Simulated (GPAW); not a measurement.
**Core-hole calculation of the C K edge in a C monolayer**

Aim: the polarisation-dependent near-edge structure of a C monolayer.

Calculated with GPAW 26.7.0; X-ray absorption from dipole matrix elements to empty bands, plane-wave PAW PBE.

**1. The starting structure**

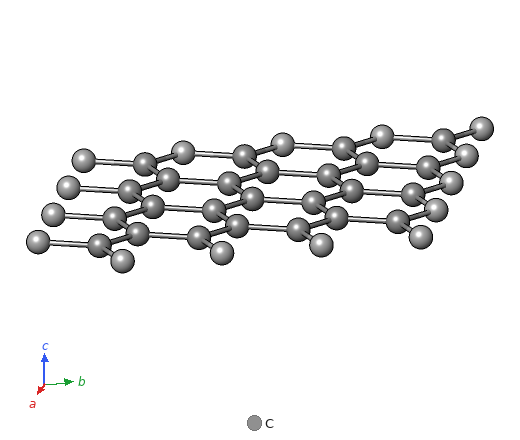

The starting structure, seen slightly off an axis (carbon grey). Some periodic images of atoms are drawn too.

The cell holds 18 atoms: 18 C. Its edges and angles: a = 7.380 Å, b = 7.380 Å, c = 10.400 Å, α = 90.0°, β = 90.0°, γ = 120.0°. It derives from C. 18-site supercell of C monolayer. Vacuum lies along c.

As a file:

```xyz
18
Lattice="7.3800 0.0000 0.0000 -3.6900 6.3913 0.0000 0.0000 0.0000 10.4000" Properties=species:S:1:pos:R:3
C     0.0000    0.0000    5.2000
C    -1.2300    2.1304    5.2000
C     2.4600    0.0000    5.2000
C    -2.4600    4.2608    5.2000
C     1.2300    2.1304    5.2000
C     4.9200    0.0000    5.2000
C     0.0000    4.2608    5.2000
C     3.6900    2.1304    5.2000
C     2.4600    4.2608    5.2000
C     1.2300    0.7101    5.2000
C     0.0000    2.8406    5.2000
C     3.6900    0.7101    5.2000
C    -1.2300    4.9710    5.2000
C     2.4600    2.8406    5.2000
C     6.1500    0.7101    5.2000
C     1.2300    4.9710    5.2000
C     4.9200    2.8406    5.2000
C     3.6900    4.9710    5.2000
```

**2. Relaxation**

Bond lengths around the absorber set the edge shape, so the atoms are relaxed before any spectrum.

Input file relax.py:

```python
import numpy as np
from ase import Atoms
from ase.parallel import parprint, paropen
from gpaw import GPAW, PW, FermiDirac, Mixer, MixerDif, setup_paths
from ase.optimize import BFGS

atoms = Atoms('C18',
    cell=[[7.38, 0, 0],
     [-3.69, 6.39126748, 0],
     [0, 0, 10.4]],
    scaled_positions=[[0, 0, 0.5],
     [0, 0.3333333, 0.5],
     [0.3333333, 0, 0.5],
     [0, 0.6666667, 0.5],
     [0.3333333, 0.3333333, 0.5],
     [0.6666667, 0, 0.5],
     [0.3333333, 0.6666667, 0.5],
     [0.6666667, 0.3333333, 0.5],
     [0.6666667, 0.6666667, 0.5],
     [0.2222222, 0.1111111, 0.5],
     [0.2222222, 0.4444444, 0.5],
     [0.5555556, 0.1111111, 0.5],
     [0.2222222, 0.7777778, 0.5],
     [0.5555556, 0.4444444, 0.5],
     [0.8888889, 0.1111111, 0.5],
     [0.5555556, 0.7777778, 0.5],
     [0.8888889, 0.4444444, 0.5],
     [0.8888889, 0.7777778, 0.5]],
    pbc=True)
atoms.calc = GPAW(legacy_gpaw=True, mode=PW(400, force_complex_dtype=True), xc='PBE', setups={},
    kpts={'size': (3, 3, 1), 'gamma': True}, occupations=FermiDirac(0.08),
    charge=0, mixer=Mixer(0.05, 8, 50), maxiter=150,
    convergence={'density': 0.0001, 'eigenstates': 1e-6}, txt='relax.txt')
steps = []
opt = BFGS(atoms, logfile='-')
opt.attach(lambda: steps.append([atoms.get_potential_energy(), float(np.linalg.norm(atoms.get_forces(), axis=1).max())]))
done = opt.run(fmax=0.06, steps=35)
out = dict(done=bool(done), steps=steps, frac=atoms.get_scaled_positions().tolist())
import json
with paropen('out.json', 'w') as f:
    json.dump(out, f)
```

On the command line:

```bash
> OMP_NUM_THREADS=1 mpirun -n 4 gpaw python relax.py
```

Numbers of over 12 decimals in the logs are rounded to 6 here.

Output:

```text
Input parameters:
  convergence: {density: 0.0001,
                eigenstates: 1e-06}
  kpts: {gamma: True,
         size: (3, 3, 1)}
  maxiter: 150
  mixer: {backend: pulay,
          beta: 0.05,
          method: separate,
          nmaxold: 8,
          weight: 50}
  mode: {ecut: 400.0,
         force_complex_dtype: True,
         name: pw}
  occupations: {fixmagmom: False,
                name: fermi-dirac,
[...]
(s=0, k=0, n=35, [0.00, 0.00, 0.00]) -> (s=0, k=0, n=36, [0.00, 0.00, 0.00])
No difference between direct/indirect transitions

Forces in eV/Ang:
  0 C     0.00023   -0.00013    0.00000
  1 C     0.00039   -0.00078    0.00000
  2 C     0.00006    0.00046    0.00000
  3 C    -0.00037   -0.00028    0.00000
[...]
16 C    -0.00084    0.00023    0.00000
 17 C    -0.00048   -0.00113    0.00000
Step     Time          Energy          fmax
BFGS:    0 23:23:49     -164.412105        0.001263
[key lines of the parts left out:]
Converged after 19 iterations.
Dipole moment: (7.851285, -4.532941, 0.000000) |e|*Ang
Free energy:   -164.412105
Fermi level: -0.83310
```

The job ended after 22 s (4 MPI ranks of Arm Neoverse V1, shared host; peak memory 0.31 GiB; 88 s of CPU time).

The forces of the start geometry were already under the goal, so no step was taken.

**3. Ground state of the crystal**

The ground state comes first: it tells whether the system has a gap, which decides how the excited electron is treated.

Input file scf.py:

```python
import numpy as np
from ase import Atoms
from ase.parallel import parprint, paropen
from gpaw import GPAW, PW, FermiDirac, Mixer, MixerDif, setup_paths
from gpaw.test import gen
setup_paths.insert(0, '.')
gen('C', name='nch1s', xcname='PBE', corehole=(1, 0, 0), write_xml=True)
from gpaw.mpi import world
world.barrier()

atoms = Atoms('C18',
    cell=[[7.38, 0, 0],
     [-3.69, 6.39126748, 0],
     [0, 0, 10.4]],
    scaled_positions=[[0, 0, 0.5],
     [0, 0.3333333, 0.5],
     [0.3333333, 0, 0.5],
     [0, 0.6666667, 0.5],
     [0.3333333, 0.3333333, 0.5],
     [0.6666667, 0, 0.5],
     [0.3333333, 0.6666667, 0.5],
     [0.6666667, 0.3333333, 0.5],
     [0.6666667, 0.6666667, 0.5],
     [0.2222222, 0.1111111, 0.5],
     [0.2222222, 0.4444444, 0.5],
     [0.5555556, 0.1111111, 0.5],
     [0.2222222, 0.7777778, 0.5],
     [0.5555556, 0.4444444, 0.5],
     [0.8888889, 0.1111111, 0.5],
     [0.5555556, 0.7777778, 0.5],
     [0.8888889, 0.4444444, 0.5],
     [0.8888889, 0.7777778, 0.5]],
    pbc=True)
atoms.calc = calc = GPAW(legacy_gpaw=True, mode=PW(400, force_complex_dtype=True), xc='PBE', setups={0: 'nch1s'},
    kpts={'size': (4, 4, 1), 'gamma': True}, occupations=FermiDirac(0.05),
    charge=0, mixer=Mixer(0.05, 8, 50), maxiter=150,
    convergence={'density': 0.0001, 'eigenstates': 1e-6}, txt='scf.txt')
energy = atoms.get_potential_energy() + calc.get_reference_energy()
ef = calc.get_fermi_level()
out = dict(energy=energy, fermi=ef, forces=atoms.get_forces().tolist())
parprint(f'all-electron energy {energy:.4f} eV, Fermi level {ef:.4f} eV')
ev = np.array([[calc.get_eigenvalues(k, s) for k in range(len(calc.get_ibz_k_points()))] for s in range(calc.get_number_of_spins())])
out['homo'], out['lumo'], out['counts'] = ev[ev < ef].max(), ev[ev > ef].min(), sorted(set((ev < ef).sum((0, 2)).tolist()))
out['filled'] = (ev[:, 0] < ef).sum(1).tolist()
import json
with paropen('out.json', 'w') as f:
    json.dump(out, f)
```

On the command line:

```bash
> OMP_NUM_THREADS=1 mpirun -n 4 gpaw python scf.py
```

Output:

```text
Input parameters:
  convergence: {density: 0.0001,
                eigenstates: 1e-06}
  kpts: {gamma: True,
         size: (4, 4, 1)}
  maxiter: 150
  mixer: {backend: pulay,
          beta: 0.05,
          method: separate,
          nmaxold: 8,
          weight: 50}
  mode: {ecut: 400.0,
         force_complex_dtype: True,
         name: pw}
  occupations: {fixmagmom: False,
                name: fermi-dirac,
                width: 0.05}
  setups: {0: nch1s}
  xc: PBE

Initialize ...

[... PAW data sets ...]

Reference energy: -18497.306152  # eV

Spin-paired calculation

[... convergence settings ...]
Symmetries present (total): 4
  [... symmetry matrices ...]

16 k-points: 4 x 4 x 1 Monkhorst-Pack grid + [1/8,1/8,0.000000]
7 k-points in the irreducible part of the Brillouin zone
       k-points in crystal coordinates                weights
   0:     0.00000000    0.00000000    0.00000000          1/16
   1:     0.25000000   -0.25000000    0.00000000          2/16
   2:     0.25000000    0.00000000    0.00000000          4/16
   3:     0.25000000    0.25000000    0.00000000          2/16
   4:     0.50000000    0.00000000    0.00000000          2/16
   5:     0.50000000    0.25000000    0.00000000          4/16
   6:     0.50000000    0.50000000    0.00000000          1/16

Wave functions: Plane wave expansion
  Cutoff energy: 400.000 eV
  Number of coefficients (min, max): 8805, 8908
  Pulay-stress correction: 0.000000 eV/Ang^3 (de/decut=0.000000)
  Using FFTW library
  Wavefunction extrapolation:
    Improved wavefunction reuse through dual PAW basis

Occupation numbers: Fermi-Dirac:
  width: 0.0500  # eV

Eigensolver
   Davidson(niter=2)

Densities:
  Coarse grid: 35*35*48 grid
  Fine grid: 70*70*96 grid
  Total Charge: 0.000000

Density mixing:
  Method: separate
  Backend: pulay
  Linear mixing parameter: 0.05
  old densities: 8
  Width of damping distribution: 1.1
  Damping of long wavelength oscillations: 50

[... Hamiltonian set-up ...]
Number of atoms: 18
Number of atomic orbitals: 72
Number of bands in calculation: 48
Number of valence electrons: 72
Bands to converge: occupied

... initialized

Initializing position-dependent things.

Density initialized from atomic densities
Creating initial wave functions:
  48 bands from LCAO basis set

          C   C C   C C   C
               C     C     C
            C     C     C
             C   C C   C C   C

Atomic positions and initial magnetic moments

Positions:
   0 C      0.000000    0.000000    5.200000    ( 0.0000,  0.0000,  0.0000)
   1 C     -1.230000    2.130422    5.200000    ( 0.0000,  0.0000,  0.0000)
   2 C      2.460000    0.000000    5.200000    ( 0.0000,  0.0000,  0.0000)
   3 C     -2.460000    4.260845    5.200000    ( 0.0000,  0.0000,  0.0000)
   4 C      1.230000    2.130422    5.200000    ( 0.0000,  0.0000,  0.0000)
   5 C      4.920000    0.000000    5.200000    ( 0.0000,  0.0000,  0.0000)
   6 C     -0.000000    4.260845    5.200000    ( 0.0000,  0.0000,  0.0000)
[...]
15 C      1.230000    4.970986    5.200000    ( 0.0000,  0.0000,  0.0000)
  16 C      4.920000    2.840563    5.200000    ( 0.0000,  0.0000,  0.0000)
  17 C      3.690000    4.970986    5.200000    ( 0.0000,  0.0000,  0.0000)

Unit cell:
           periodic     x           y           z      points  spacing
  1. axis:    yes    7.380000    0.000000    0.000000    35     0.1826
  2. axis:    yes   -3.690000    6.391267    0.000000    35     0.1826
  3. axis:    yes    0.000000    0.000000   10.400000    48     0.2167

  Lengths:   7.380000   7.380000  10.400000
  Angles:   90.000000  90.000000 120.000000

Effective grid spacing dv^(1/3) = 0.2028

iter:   1  -172.765431
iter:   2  -172.436467   -0.54  -0.81
iter:   3  -172.462108   -1.32  -0.81
iter:   4  -168.888648   -1.77  -0.81
iter:   5  -164.876088   -0.77  -0.92
iter:   6  -164.901558   -2.02  -1.42
iter:   7  -164.896907c  -2.89  -1.40
iter:   8  -164.521008   -1.73  -1.39
iter:   9  -164.781832   -1.98  -1.34
[...]
iter:  20  -164.503364c  -4.04  -1.85
iter:  21  -164.563764   -3.77  -1.93
iter:  22  -164.442248   -2.73  -1.80
iter:  23  -164.441825   -3.93  -2.47
iter:  24  -164.450063c  -4.12  -2.50
iter:  25  -164.443532c  -3.72  -2.43
iter:  26  -164.443608c  -4.78  -2.99
iter:  27  -164.443190c  -5.01  -2.92
iter:  28  -164.443193c  -6.37c -3.51
iter:  29  -164.443180c  -6.67c -3.54
iter:  30  -164.443177c  -6.31c -3.66
iter:  31  -164.443148c  -6.75c -3.67
iter:  32  -164.443241c  -7.30c -3.78
iter:  33  -164.443249c  -7.80c -3.97
iter:  34  -164.443249c  -8.67c -4.05c

Converged after 34 iterations.

Dipole moment: (7.852980, -4.533920, 0.000000) |e|*Ang

Energy contributions relative to reference atoms: (reference = -18497.306152)

Kinetic:       +150.657737
Potential:     -153.865735
External:        +0.000000
XC:            -161.329616
Entropy (-ST):   -0.017329
Local:           +0.103029
SIC:             +0.000000
--------------------------
Free energy:   -164.451913
Extrapolated:  -164.443249

Showing only first 2 kpts
 Kpt  Band  Eigenvalues  Occupancy
  0    34     -0.83127    1.00114
  0    35     -0.83115    0.99996
  0    36     -0.83114    0.99987
  0    37     -0.83106    0.99903

  1    34     -2.19441    2.00000
  1    35     -2.19430    2.00000
  1    36      0.47186    0.00000
  1    37      0.47196    0.00000

Fermi level: -0.83116

No gap
No difference between direct/indirect transitions

Forces in eV/Ang:
  0 C     0.00014   -0.00008    0.00000
  1 C     0.00032   -0.00050    0.00000
  2 C     0.00045    0.00044    0.00000
  3 C    -0.00016   -0.00061    0.00000
  4 C     0.00079    0.00001    0.00000
  5 C     0.00060   -0.00002    0.00000
  6 C     0.00062   -0.00036    0.00000
[...]
15 C    -0.00028   -0.00025    0.00000
 16 C    -0.00091    0.00035    0.00000
 17 C    -0.00045   -0.00139    0.00000
Scalar-relativistic atomic PBE calculation for C (Carbon, Z=6)
Core hole in 1s state (1s occupation: 2.0)
300 radial gridpoints.
|------------------------------------------------|
|------------------------------------------------|
[... the atom generator's iteration count ...]

Energy contributions:
-------------------------
Kinetic:      +37.662629
XC:            -5.078007
Potential:    -70.349262
-------------------------
Total:        -37.764640

state      eigenvalue         ekin         rmax
-----------------------------------------------
1s^2.0 :   -10.046298    15.958807        0.174
2s^2.0 :    -0.505334     1.651367        1.213
2p^2.0 :    -0.194204     1.221141        1.203
-----------------------------------------------
(units: Bohr and Hartree)

Generating PAW setup
Kinetic energy of the core from tauc = 31.932223
Cutoffs:
rc(s)=1.200
rc(p)=1.200
rc(d)=1.200
rc(vbar)=1.080
rc(comp)=1.200
rc(nct)=1.200

Kinetic energy of the core states: 31.917614
Charge: 0.0
Core electrons: 2.0
Valence electrons: 4.0
Pseudo-core charge: 0.031265
Shape function alpha=6.944
Pseudo-electron charge 4.035260
state    eigenvalue         norm
--------------------------------
2s(2) :    -0.505334     1.046026
*s    :     0.494666
2p(2) :    -0.194204     0.955972
*p    :     0.805796
*d    :     0.000000
--------------------------------

Diagonalizing with gridspacing h=0.050

state   all-electron     PAW
-------------------------------
2s:      -0.505334    -0.505970
2p:      -0.194204    -0.194948
*d:                    0.044948
*f:                    0.074429
-------------------------------
all-electron energy -18661.7494 eV, Fermi level -0.8312 eV
```

Wall time 60 s (4 MPI ranks); peak memory 0.31 GiB; 4 min of CPU time.

The mesh shows no gap, so the system is treated as a metal and the core electron is put at the Fermi level (neutral cell).

**4. Cell without a hole, the energy reference**

The photon energy needs a difference of total energies, so the cell and mesh of the coming hole run are first run without a hole.

Changes to scf.py since step 3:

```diff
@@ -34,3 +34,3 @@
 atoms.calc = calc = GPAW(legacy_gpaw=True, mode=PW(400, force_complex_dtype=True), xc='PBE', setups={0: 'nch1s'},
-    kpts={'size': (4, 4, 1), 'gamma': True}, occupations=FermiDirac(0.05),
+    kpts={'size': (4, 4, 1), 'gamma': True}, occupations=FermiDirac(0.1),
     charge=0, mixer=Mixer(0.05, 8, 50), maxiter=150,
```

Output:

```text
Input parameters:
  convergence: {density: 0.0001,
                eigenstates: 1e-06}
  kpts: {gamma: True,
         size: (4, 4, 1)}
  maxiter: 150
  mixer: {backend: pulay,
          beta: 0.05,
          method: separate,
          nmaxold: 8,
          weight: 50}
  mode: {ecut: 400.0,
         force_complex_dtype: True,
         name: pw}
  occupations: {fixmagmom: False,
                name: fermi-dirac,
[...]
2s(2) :    -0.505334     1.046026
*s    :     0.494666
2p(2) :    -0.194204     0.955972
*p    :     0.805796
*d    :     0.000000
--------------------------------

Diagonalizing with gridspacing h=0.050

state   all-electron     PAW
-------------------------------
2s:      -0.505334    -0.505970
2p:      -0.194204    -0.194948
*d:                    0.044948
*f:                    0.074429
-------------------------------
all-electron energy -18661.7581 eV, Fermi level -0.8333 eV
[key lines of the parts left out:]
Converged after 27 iterations.
Dipole moment: (7.851644, -4.533149, 0.000000) |e|*Ang
Free energy:   -164.469237
Fermi level: -0.83329
```

It took 48 s on 4 MPI ranks; peak memory 0.31 GiB.

Reference energy: -18661.758 eV with the cores included.

[end of part 1 of 2]

[Banner, clock and machine lines of the logs are left out without a mark of their own.]

[Logs are printed without paths, hosts, clocks, repeated set-up lines and the standing remarks that a program may print on its own settings, such as how far it seeks lower states.]

[Hosts, paths, dates, database ids (printed as entryN), source tags and the programs' standing remarks are cut or masked in the printed files.]

[Lists of maxima count a maximum above −3 eV only where it reaches 4 % of the highest in the window and stands out from its surroundings by 2 % of it (1.5 % where it reaches 55 %); shoulders and weaker maxima are passed over, and of the rest the first, up to two pre-edge ones and the few strongest are named.]
